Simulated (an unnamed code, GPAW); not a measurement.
## Screening of a field by 1T-HfS2 under arsenene, AB

How does 1T-HfS2 under arsenene, AB screen a perpendicular field?

Program: GPAW 26.7.0 and the unnamed code. Level of theory: unnamed-code plane waves; layer without images along its normal, relaxation of atoms and in-plane cell, with D3(BJ) dispersion; PAW set soft_1, in the first sound run; inputs show where later runs differ. Results are calculated unless marked as measured.

## Step 1: Starting point

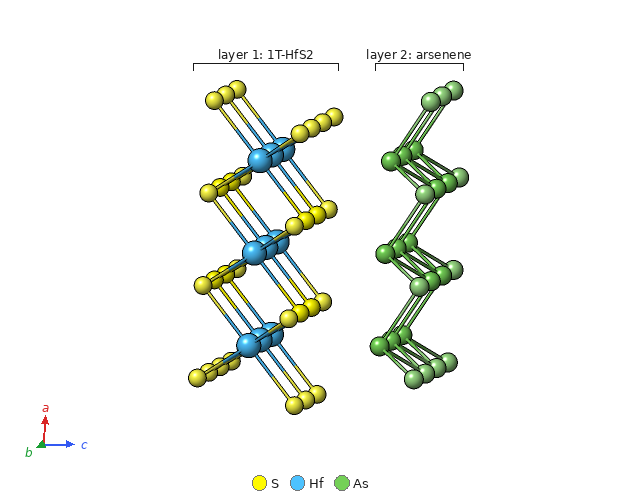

The starting structure, seen from the side, with the c axis across the page (sulfur yellow, hafnium blue, arsenic green). 2×2×1 cells are drawn. Some periodic images of atoms are drawn too.

The cell holds 5 atoms: 2 S, 1 Hf and 2 As. Cell: a = 3.625 Å, b = 3.625 Å, c = 21.612 Å, α = 90.0°, β = 90.0°, γ = 120.0°. Regions: layer 1: 1T-HfS2, 3 atoms (2 S and 1 Hf); layer 2: arsenene, 2 atoms (2 As). Vacuum lies along c.

Coordinates:

```cif
data_structure
_symmetry_space_group_name_H-M 'P 1'
_symmetry_Int_Tables_number 1
_cell_length_a 3.6250
_cell_length_b 3.6250
_cell_length_c 21.6122
_cell_angle_alpha 90.000
_cell_angle_beta 90.000
_cell_angle_gamma 120.000
_cell_volume 245.95
loop_
_atom_site_label
_atom_site_type_symbol
_atom_site_fract_x
_atom_site_fract_y
_atom_site_fract_z
_atom_site_occupancy
S1 S 0.66667 0.33333 0.32389 1
Hf2 Hf 0.00000 0.00000 0.39821 1
S3 S 0.33333 0.66667 0.47252 1
As4 As 0.00000 0.00000 0.61133 1
As5 As 0.66667 0.33333 0.67611 1
```

## Step 2: Relaxation

Forces are removed first; all later runs use this geometry.

input.yaml

```yaml
crystal:
  lattice:
    - [3.625, 0.0, 0.0]
    - [-1.8125, 3.1393420887, 0.0]
    - [0.0, 0.0, 21.6121591907]
  atoms:
    - { symbol: S, position: [0.6666666667, 0.3333333333, 0.3238917472] }
    - { symbol: Hf, position: [0.0, 0.0, 0.3982054509] }
    - { symbol: S, position: [0.3333333333, 0.6666666667, 0.4725191546] }
    - { symbol: As, position: [0.0, 0.0, 0.6113299034] }
    - { symbol: As, position: [0.6666666667, 0.3333333333, 0.6761082528] }
  periodic: [true, true, false]
kpoints:
  mp_grid: { grid: [9, 9, 1] }
hamiltonian:
  xc: pbe
  dispersion: d3bj
  pseudopotentials: { kind: paw, paw: { folder: soft_1 } }
scf:
  occupations: { method: fermi_dirac, width: 0.05 }
relax:
  f_tol: 0.01
  max_steps: 90
  cell: {}
```

Command:

```sh
> dft run input.yaml --threads 4 --pin off --max-ram 8192MiB --backend cpu --events-out ev --progress --plain --runs-dir out
```

Numbers of over 12 decimals in the logs are rounded to 6 here.

Log:

```text
Warning: crystal.periodic: the lattice vector that does not repeat stood 0.000° off the slab's normal, 21.612 Å along it as the deck builds it. The run solves the slab on a vector along the normal, 39.024 Å long, with every atom where it was (on the deck's vector they left 14.00 Å outside them, and the widest stretch free of ions among them is 3.00 Å). A fractional position that the run reports is one of the run's ce [...]
crystal.periodic: the lattice vector that does not repeat stood 0.000° off the slab's normal, 21.612 Å along it as the deck builds it. The run solves the slab on a vector along the normal, 39.024 Å long, with every atom where it was (on the deck's vector they left 14.00 Å outside them, and the widest stretch free of ions among them is 3.00 Å). A fractional position that the run reports is one of the run's cell, which [...]
Engine: dft, x86_64-unknown-linux-gnu
Pseudopotentials: kind: paw
Pseudopotential: S, paw, valence charge 6, recommended cutoff 420 eV (normal), soft_1/S.paw
Pseudopotential: Hf, paw, valence charge 26, recommended cutoff 420 eV (normal), soft_1/Hf.paw
Pseudopotential: As, paw, valence charge 15, recommended cutoff 420 eV (normal), soft_1/As.paw
Functional definition: PBE
  parameter kappa = 0.804
  parameter beta = 0.066725
  exchange = pbe_x(kappa = kappa, mu = beta*pi^2/3)
  correlation = pbe_c(beta = beta)
Crystal: 5 atoms, lattice volume = 444.101 Å³
Basis set: ecut = 420 eV, 8567 PW (Γ), exchange–correlation on 50×50×540 points (8 copies of the dense FFT grid, shifted against one another)
Bands: 41, of which v1, the nominal top of the filled ones, is band 34 counted from 1 (33 counted from 0)
Symmetry: 6 space group operations
Space group: P3m1 (ITA 156), of the structure as read, at distance tolerance 7.6e-5 Å
k-points: 12 of 81 (time reversal used)
Non-local potential: S, projectors of the file, l = 0: 2, l = 1: 2, l = 2: 1
Non-local potential: Hf, projectors of the file, l = 0: 3, l = 1: 2, l = 2: 2, l = 3: 3
Non-local potential: As, projectors of the file, l = 0: 2, l = 1: 2, l = 2: 3, l = 3: 1
PAW form: soft (Blöchl's): semilocal exchange-correlation on the pseudo side does not see the compensation charge
PAW one-centre angular grid: S, 110 points (default); XC on 64 Gauss nodes
PAW one-centre angular grid: Hf, 590 points (default); XC on 64 Gauss nodes
PAW one-centre angular grid: As, 590 points (default); XC on 64 Gauss nodes
Initial wavefunctions: pseudopotential atomic-orbital guess
Functional: x = pbe(κ = 0.804, μ = 0.219515), c = pbe(β = 0.066725)
SCF iter   1: F=—  HF=-27245.347765 eV  |F-HF|=—  |Δ(HF+E_count)|=         —  Δρ=2.25e-2  dr2=3.89e0  ethr=3.10e-3  ⟨swp⟩=14.2  Hψ=2922  notcnv=0  defer=2
preconditioner: auto → LDOS  [insulator: Δε(μ)=0.402 eV  Ē_g=10.808 eV  σ=0.050 eV  W_gap=0.96  n_scr=24 (ndim 8)  ℏωp=11.1 eV  f_vac=0.710  D(μ)=0.07/eV (n_scr^D=2)  ε∞_Penn≈2.1  β→1.0]
SCF iter   2: F=—  HF=-27247.451476 eV  |F-HF|=—  |Δ(HF+E_count)|=    2.10e0  Δρ=3.99e-2  dr2=2.03e1  ethr=3.10e-3  ⟨swp⟩=5.0  Hψ=1381  notcnv=0  defer=23  recentre
SCF iter   3: F=—  HF=-27244.547939 eV  |F-HF|=—  |Δ(HF+E_count)|=    2.90e0  Δρ=9.73e-3  dr2=8.34e-1  ethr=3.10e-3  ⟨swp⟩=5.0  Hψ=1359  notcnv=0  defer=15
SCF iter   4: F=—  HF=-27244.387388 eV  |F-HF|=—  |Δ(HF+E_count)|=   1.61e-1  Δρ=2.18e-3  dr2=1.06e-1  ethr=1.23e-3  ⟨swp⟩=4.0  Hψ=911  notcnv=0  defer=24
SCF iter   5: F=—  HF=-27244.383729 eV  |F-HF|=—  |Δ(HF+E_count)|=   3.66e-3  Δρ=1.37e-3  dr2=5.84e-2  ethr=1.56e-4  ⟨swp⟩=3.7  Hψ=959  notcnv=0  defer=24
SCF iter   6: F=—  HF=-27244.378763 eV  |F-HF|=—  |Δ(HF+E_count)|=   4.97e-3  Δρ=5.17e-4  dr2=6.91e-3  ethr=8.59e-5  ⟨swp⟩=2.3  Hψ=614  notcnv=0  defer=24
SCF iter   7: F=—  HF=-27244.378388 eV  |F-HF|=—  |Δ(HF+E_count)|=   3.75e-4  Δρ=1.43e-4  dr2=3.45e-4  ethr=1.02e-5  ⟨swp⟩=2.7  Hψ=764  notcnv=0  defer=24
SCF iter   8: F=—  HF=-27244.378387 eV  |F-HF|=—  |Δ(HF+E_count)|=   1.18e-6  Δρ=6.64e-5  dr2=3.23e-5  ethr=5.08e-7  ⟨swp⟩=3.0  Hψ=862  notcnv=0  defer=24
SCF iter   9: F=—  HF=-27244.378379 eV  |F-HF|=—  |Δ(HF+E_count)|=   7.98e-6  Δρ=2.76e-5  dr2=5.83e-6  ethr=4.75e-8  ⟨swp⟩=3.0  Hψ=949  notcnv=0  defer=24
SCF iter  10: F=—  HF=-27244.378377 eV  |F-HF|=—  |Δ(HF+E_count)|=   2.57e-6  Δρ=1.25e-5  dr2=2.37e-6  ethr=8.58e-9  ⟨swp⟩=2.8  Hψ=1001  notcnv=0  defer=24
SCF iter  11: F=-27244.378377 eV  HF=-27244.378376 eV  |F-HF|=5.50e-8  |Δ(HF+E_count)|=   2.02e-7  Δρ=2.79e-6  dr2=3.56e-8  ethr=1.47e-10  ⟨swp⟩=6.2  Hψ=2690  notcnv=0
SCF 1 converged in 11 iterations: F = -27244.378377 eV  dr2 = 3.56e-8
  greatest PAW one-centre occupation: 0.999 electrons in one spin orbital (limit 2), on the As atom at site 3 (counted from 0), in its partial waves of l = 2
relax step   1: F+E_penalty+E_count = -27244.37837652 eV  Δ(F+E_penalty+E_count) = +0.000e0 eV  max|allowed force component| = 1.722e0 eV/Å  Δτ_max = 0.0000 Å  P = -4.676 N/m  Ω = 444.101 Å³  fix = [c, alpha, beta]  reactions: c -0.000 N/m  (11 SCF iters, dr2 threshold 1.00e-7 eV, accepted)
Crystal: 5 atoms, lattice volume = 440.213 Å³
Basis set: ecut = 420 eV, 8495 PW (Γ), exchange–correlation on 50×50×540 points (8 copies of the dense FFT grid, shifted against one another)
Initial density: handed on by an earlier stage of this run
Initial wavefunctions: those handed on with the density
iter 1 solved again at ethr=3.95e-4 eV; its pass at ethr=3.10e-3 eV (dr2=2.68e-1 eV) is discarded
SCF iter   1: F=—  HF=-27244.695554 eV  |F-HF|=—  |Δ(HF+E_count)|=         —  Δρ=4.51e-3  dr2=3.35e-1  ethr=3.95e-4  ⟨swp⟩=2.8  Hψ=3182  notcnv=0
eigensolver tolerance schedule calibrated: the retry pair's looser diagonalisation under-reported the residual by θ = 0.20 (0.22/decade); ethr = c·dr2/N_el runs at the constant in force after the calibration composes with the one it found (an armed cap, an earlier calibration), c = 2.0e-2
preconditioner: auto → LDOS  [insulator: Δε(μ)=0.256 eV  Ē_g=11.170 eV  σ=0.050 eV  W_gap=0.85  n_scr=24 (ndim 8)  ℏωp=11.2 eV  f_vac=0.720  D(μ)=0.30/eV (n_scr^D=4)  ε∞_Penn≈2.0  β→1.0]
SCF iter   2: F=—  HF=-27244.825309 eV  |F-HF|=—  |Δ(HF+E_count)|=   1.30e-1  Δρ=6.84e-3  dr2=9.41e-1  ethr=1.00e-4  ⟨swp⟩=6.7  Hψ=1839  notcnv=0  defer=4  recentre
SCF iter   3: F=—  HF=-27244.623154 eV  |F-HF|=—  |Δ(HF+E_count)|=   2.02e-1  Δρ=9.80e-4  dr2=1.64e-2  ethr=1.00e-4  ⟨swp⟩=4.8  Hψ=1253  notcnv=0  defer=18
SCF iter   4: F=—  HF=-27244.620632 eV  |F-HF|=—  |Δ(HF+E_count)|=   2.52e-3  Δρ=3.11e-4  dr2=1.62e-3  ethr=4.90e-6  ⟨swp⟩=4.2  Hψ=1154  notcnv=0  defer=20
[...]
SCF iter   3: F=—  HF=-27244.645929 eV  |F-HF|=—  |Δ(HF+E_count)|=   2.01e-2  Δρ=9.08e-4  dr2=1.40e-2  ethr=1.45e-4  ⟨swp⟩=4.1  Hψ=891  notcnv=0
SCF iter   4: F=—  HF=-27244.644845 eV  |F-HF|=—  |Δ(HF+E_count)|=   1.08e-3  Δρ=2.97e-4  dr2=1.69e-3  ethr=2.06e-5  ⟨swp⟩=2.9  Hψ=799  notcnv=0  defer=1
SCF iter   5: F=—  HF=-27244.644672 eV  |F-HF|=—  |Δ(HF+E_count)|=   1.73e-4  Δρ=1.02e-4  dr2=6.09e-5  ethr=2.49e-6  ⟨swp⟩=2.5  Hψ=726  notcnv=0  defer=1
SCF iter   6: F=—  HF=-27244.644686 eV  |F-HF|=—  |Δ(HF+E_count)|=   1.38e-5  Δρ=4.22e-5  dr2=1.25e-5  ethr=8.96e-8  ⟨swp⟩=3.4  Hψ=1127  notcnv=0  defer=1
SCF iter   7: F=—  HF=-27244.644686 eV  |F-HF|=—  |Δ(HF+E_count)|=   1.92e-7  Δρ=1.11e-5  dr2=8.96e-7  ethr=1.83e-8  ⟨swp⟩=2.9  Hψ=887  notcnv=0  defer=1
SCF iter   8: F=-27244.644686 eV  HF=-27244.644686 eV  |F-HF|=5.68e-8  |Δ(HF+E_count)|=   2.54e-7  Δρ=3.85e-6  dr2=8.42e-8  ethr=7.35e-10  ⟨swp⟩=7.2  Hψ=2464  notcnv=0
SCF 3 converged in 8 iterations: F = -27244.644686 eV  dr2 = 8.42e-8
relax step   3: F+E_penalty+E_count = -27244.64468604 eV  Δ(F+E_penalty+E_count) = -2.417e-2 eV  max|allowed force component| = 1.395e-1 eV/Å  Δτ_max = 0.1694 Å  P = -0.116 N/m  Ω = 438.218 Å³  energy of the carried Pulay correction = +2.428e-4 eV  fix = [c, alpha, beta]  reactions: c -0.000 N/m  (8 SCF iters, dr2 threshold 5.00e-7 eV, accepted)
[...]
relax step   4: F+E_penalty+E_count = -27244.64782919 eV  Δ(F+E_penalty+E_count) = -3.143e-3 eV  max|allowed force component| = 1.147e-1 eV/Å  Δτ_max = 0.1820 Å  P = -0.514 N/m  Ω = 438.568 Å³  energy of the carried Pulay correction = +2.283e-4 eV  fix = [c, alpha, beta]  reactions: c -0.000 N/m  (8 SCF iters, dr2 threshold 5.00e-7 eV, accepted)
[...]
relax step   5: F+E_penalty+E_count = -27244.64861442 eV  Δ(F+E_penalty+E_count) = -7.852e-4 eV  max|allowed force component| = 2.341e-1 eV/Å  Δτ_max = 0.0410 Å  P = -0.297 N/m  Ω = 437.539 Å³  energy of the carried Pulay correction = +2.710e-4 eV  fix = [c, alpha, beta]  reactions: c -0.000 N/m  (7 SCF iters, dr2 threshold 5.00e-7 eV, accepted)
[...]
relax step   6: F+E_penalty+E_count = -27244.65158628 eV  Δ(F+E_penalty+E_count) = -2.972e-3 eV  max|allowed force component| = 2.454e-2 eV/Å  Δτ_max = 0.0428 Å  P = -0.115 N/m  Ω = 437.849 Å³  energy of the carried Pulay correction = +2.581e-4 eV  fix = [c, alpha, beta]  reactions: c -0.000 N/m  (6 SCF iters, dr2 threshold 5.00e-7 eV, accepted)
[...]
relax step   7: F+E_penalty+E_count = -27244.65171665 eV  Δ(F+E_penalty+E_count) = -1.304e-4 eV  max|allowed force component| = 1.669e-3 eV/Å  Δτ_max = 0.0069 Å  P = -0.014 N/m  Ω = 437.372 Å³  energy of the carried Pulay correction = +2.780e-4 eV  fix = [c, alpha, beta]  reactions: c -0.000 N/m  (7 SCF iters, dr2 threshold 3.77e-8 eV, accepted)
Initial wavefunctions: pseudopotential atomic-orbital guess (no wavefunctions were taken with the density)
iter 1 solved again at ethr=3.43e-6 eV; its pass at ethr=3.10e-3 eV (dr2=2.33e-3 eV) is discarded
SCF iter   1: F=—  HF=-27244.651366 eV  |F-HF|=—  |Δ(HF+E_count)|=         —  Δρ=9.29e-6  dr2=4.03e-7  ethr=3.43e-6  ⟨swp⟩=4.8  Hψ=4823  notcnv=0
eigensolver tolerance schedule: the retry pair's looser diagonalisation over-reported the residual by 5781.78 of it (diagonalisation noise at an unbounded share of the residual, at the tolerance the schedule requests for it); recorded, not acted on — ethr = c·dr2/N_el stays at c = 1.0e-1
preconditioner: auto → LDOS  [insulator: Δε(μ)=0.229 eV  Ē_g=11.119 eV  σ=0.050 eV  W_gap=0.80  n_scr=24 (ndim 8)  ℏωp=11.2 eV  f_vac=0.720  D(μ)=0.35/eV (n_scr^D=4)  ε∞_Penn≈2.0  β→1.0]
SCF iter   2: F=—  HF=-27244.651415 eV  |F-HF|=—  |Δ(HF+E_count)|=   4.90e-5  Δρ=1.27e-5  dr2=2.17e-6  ethr=5.93e-10  ⟨swp⟩=6.3  Hψ=1932  notcnv=0
SCF iter   3: F=—  HF=-27244.651415 eV  |F-HF|=—  |Δ(HF+E_count)|=   6.83e-7  Δρ=2.44e-6  dr2=7.54e-8  ethr=5.93e-10  ⟨swp⟩=4.0  Hψ=1113  notcnv=0
SCF iter   4: F=—  HF=-27244.651415 eV  |F-HF|=—  |Δ(HF+E_count)|=  4.73e-10  Δρ=1.38e-6  dr2=4.00e-8  ethr=1.11e-10  ⟨swp⟩=3.1  Hψ=867  notcnv=0
SCF iter   5: F=—  HF=-27244.651415 eV  |F-HF|=—  |Δ(HF+E_count)|=  9.39e-10  Δρ=4.17e-7  dr2=2.88e-9  ethr=5.89e-11  ⟨swp⟩=2.3  Hψ=631  notcnv=0
SCF iter   6: F=—  HF=-27244.651415 eV  |F-HF|=—  |Δ(HF+E_count)|=  2.62e-10  Δρ=2.16e-7  dr2=1.00e-9  ethr=4.23e-12  ⟨swp⟩=3.2  Hψ=809  notcnv=0
SCF iter   7: F=—  HF=-27244.651415 eV  |F-HF|=—  |Δ(HF+E_count)|=  2.18e-11  Δρ=8.80e-8  dr2=1.26e-10  ethr=1.47e-12  ⟨swp⟩=2.3  Hψ=767  notcnv=0
SCF iter   8: F=-27244.651415 eV  HF=-27244.651415 eV  |F-HF|=3.13e-10  |Δ(HF+E_count)|=  2.55e-11  Δρ=1.89e-8  dr2=3.56e-12  ethr=1.00e-12  ⟨swp⟩=9.2  Hψ=3592  notcnv=0
SCF 8 converged in 8 iterations: F = -27244.651415 eV  dr2 = 3.56e-12
relax step   8: F+E_penalty+E_count = -27244.65141480 eV  Δ(F+E_penalty+E_count) = +3.018e-4 eV  max|allowed force component| = 1.665e-3 eV/Å  Δτ_max = 0.0000 Å  P = -0.012 N/m  Ω = 437.372 Å³  fix = [c, alpha, beta]  reactions: c -0.000 N/m  stress off target by 1.23e-2 N/m on what of the cell is left free  SCF on the basis re-selected at this cell (its energy is not comparable with the rows above)  (8 SCF iters)
basis re-selected at this cell: Δ(F+E_penalty+E_count) = +3.018e-4 eV, ΔP = +0.002 N/m vs the last step (what re-selecting the basis moved, of the pressure what is left beyond the Pulay correction that the steps carried, after the strain that the cell walked since its last selection, with what the two solves' SCF thresholds leave and, on support functions, any second-order correction that the steps lacked; it is no m [...]
SCF converged after 8 iterations
Free energy (F): -27244.651415 eV
Harris-Foulkes:  -27244.651415 eV  (|F-HF|=3.13e-10)
Internal energy: -27244.647800 eV  (E = F + TS)
E sigma→0 (E₀):  -27244.649608 eV
Entropy (-TS):   -0.003614 eV (-0.723 meV/atom)
Fermi energy:    -5.296548 eV
--- Per-component energies (eV) ---
  E_band       = -1703.730322
  E_kinetic    = 809.408372
  E_local      = -259980.571697  (includes V_loc(G=0)·N_el)
  E_nonlocal   = -655.871396
  E_hartree    = 129496.313532
  E_xc         = -583.895196
  E_vxc        = -565.815672  (∫ρ·V_xc dr)
  E_paw        = -12941.621110  (= ΣΔE_a)
  E_vpaw       = -303.507440  (= ΣTr[D̂ρ^β])
  E_aug_tail   = 0.000063  (compensation charges beyond the density's cutoff)
  E_ewald      = 116612.976262
  E_disp       = -1.386631  (pairwise vdW)
  E_smearing   = -0.003614  (= −TS)
  E_closure    = -0.000000  (closes the sum)
  Σ components = -27244.651415   (vs F -27244.651415, Δ=0.00e0)
--- Forces (eV/Å), atoms counted from 1 ---
  atom   1  S     -0.00000000     0.00000000     0.00001423
  atom   2  Hf    -0.00000000     0.00000000     0.00166459
  atom   3  S      0.00000000     0.00000000     0.00002139
  atom   4  As    -0.00000000     0.00000000    -0.00008312
  atom   5  As     0.00000000     0.00000000    -0.00161714
  max |Σ_I F_I| component: 4.64e-8 eV/Å
--- 2D stress c σ (N/m, compression-positive) ---
       -0.012268       0.000000      -0.000000
       -0.000000      -0.012268      -0.000000
       -0.000000      -0.000000      -0.000000
  P = ½ c Tr σ = -0.0123 N/m
--- Relaxed structure (7 steps of the walk, 7 accepted, 1 SCFs on fresh bases) ---
  F+E_penalty+E_count = -27244.65141480 eV   max|allowed force component| = 1.665e-3 eV/Å   (the final SCF, on the basis selected at the relaxed cell)
  cell:  # Å, volume = 437.3722 Å³
    - [3.597432, 0.0, 0]
    - [-1.798716, 3.115468, 0]
    - [0, 0, 39.024318]
  atoms:
    - { symbol: S, position: [0.666667, 0.333333, 0.183977] }
    - { symbol: Hf, position: [-3.0586029625688885e-17, -7.401486830726667e-18, 0.221430] }
    - { symbol: S, position: [0.333333, 0.666667, 0.259057] }
    - { symbol: As, position: [-3.3628232859715336e-17, -7.401486830726677e-18, 0.337257] }
    - { symbol: As, position: [0.666667, 0.333333, 0.372873] }
```

Elapsed: 34 s, on 4 threads of Intel Xeon Platinum 8488C (Sapphire Rapids), shared host; peak memory 1 GiB.

The steps of the relaxation:

```
step  energy less that of the first step (eV)  largest force component (eV/Å)  volume (Å³)
   1                                   0.0000                          1.7223       444.10
   2                                  -0.2421                          0.6426       440.21
   3                                  -0.2663                          0.1395       438.22
   4                                  -0.2695                          0.1147       438.57
   5                                  -0.2702                          0.2341       437.54
   6                                  -0.2732                          0.0245       437.85
   7                                  -0.2733                          0.0017       437.37
  8*                                  -0.2730                          0.0017       437.37
```

Relaxation steps marked * repeat the geometry before them on a plane-wave basis chosen anew for their cell, so energy and pressure can jump there.

The run keeps the 6 symmetry operations that it works with, so distortions that break them were not tested.

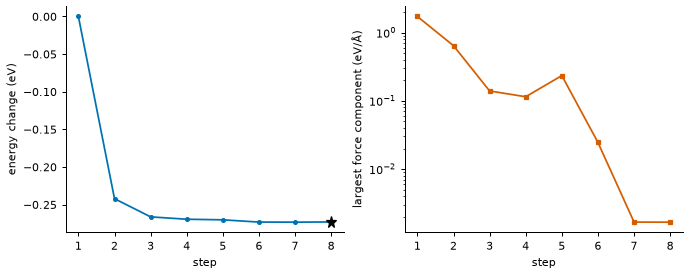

Energy and largest force along the relaxation. Stars mark steps on a basis chosen anew.

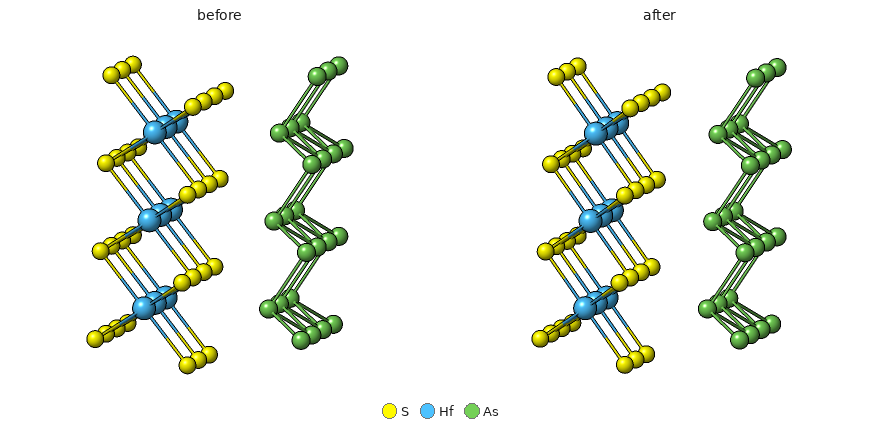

The structure before and after the relaxation, drawn at the same scale.

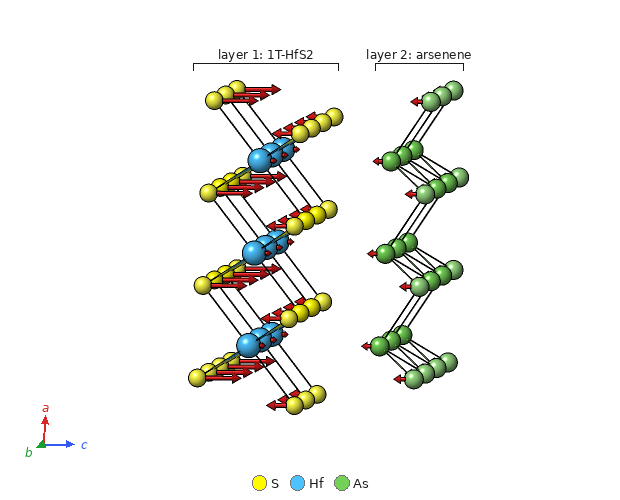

Displacements in the relaxation, exaggerated, measured against the changing cell; the longest in the cell stands for 0.18 Å. 2×2×1 cells are drawn. Some periodic images of atoms are drawn too.

```
cell as run  before  after  change
      a (Å)   3.625  3.597  -0.8 %
      b (Å)   3.625  3.597  -0.8 %
```

The atoms that moved most (Å, along periodic axes as changes of fractional coordinates times the final cell, across vacuum about the mean position):

```
atom     dx     dy      dz  length
  S1  0.000  0.000   0.180   0.180
  S3  0.000  0.000  -0.103   0.103
 As5  0.000  0.000  -0.061   0.061
 As4  0.000  0.000  -0.051   0.051
 Hf2  0.000  0.000   0.035   0.035
```

Final coordinates:

```cif
data_structure
_symmetry_space_group_name_H-M 'P 1'
_symmetry_Int_Tables_number 1
_cell_length_a 3.5974
_cell_length_b 3.5974
_cell_length_c 39.0243
_cell_angle_alpha 90.000
_cell_angle_beta 90.000
_cell_angle_gamma 120.000
_cell_volume 437.37
loop_
_atom_site_label
_atom_site_type_symbol
_atom_site_fract_x
_atom_site_fract_y
_atom_site_fract_z
_atom_site_occupancy
S1 S 0.66667 0.33333 0.18398 1
Hf2 Hf 0.00000 0.00000 0.22143 1
S3 S 0.33333 0.66667 0.25906 1
As4 As 0.00000 0.00000 0.33726 1
As5 As 0.66667 0.33333 0.37287 1
```

Numbers from this step:

```
free energy         : -27244.6514 eV
smearing term TS    : 0.003614 eV
gap by band count   : 0.2288 eV
symmetry operations : 6
```

The relaxation lowered the energy of the cell by 0.273 eV.

[end of part 1 of 3]

[Logs are printed without paths, hosts, clocks, repeated set-up lines and the standing remarks that a program may print on its own settings, such as how far it seeks lower states.]

[Hosts, paths, dates, database ids (printed as entryN), source tags and the programs' standing remarks are cut or masked in the printed files.]
